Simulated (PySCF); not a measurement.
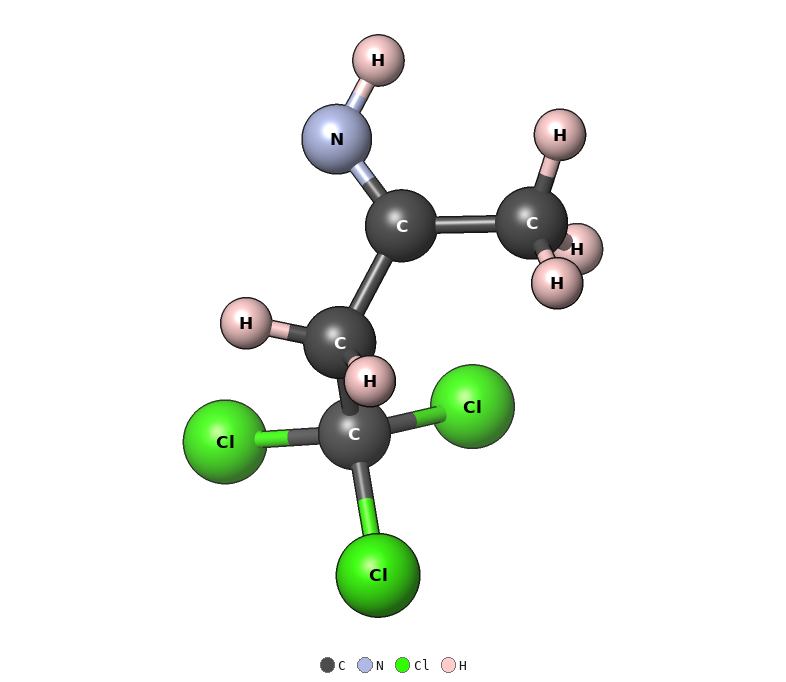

Geometry: an image of a reaction path computed with GFN2-xTB, not a minimum. Method: PBE0/pcSseg-1, gas phase (PySCF 2.14.0).

Computed properties:

The species is C₄H₆Cl₃N (`[H]/N=C(\C)CC(Cl)(Cl)Cl`).
- dipole moment: 2.89 D
- HOMO energy (Kohn–Sham orbital): −7.73 eV
- LUMO energy (Kohn–Sham orbital): −1.01 eV
- HOMO–LUMO gap: 6.72 eV

The PBE0/pcSseg-1 NMR shielding run behind this (14 atoms in its input) took 66 s on one thread (processor not recorded).
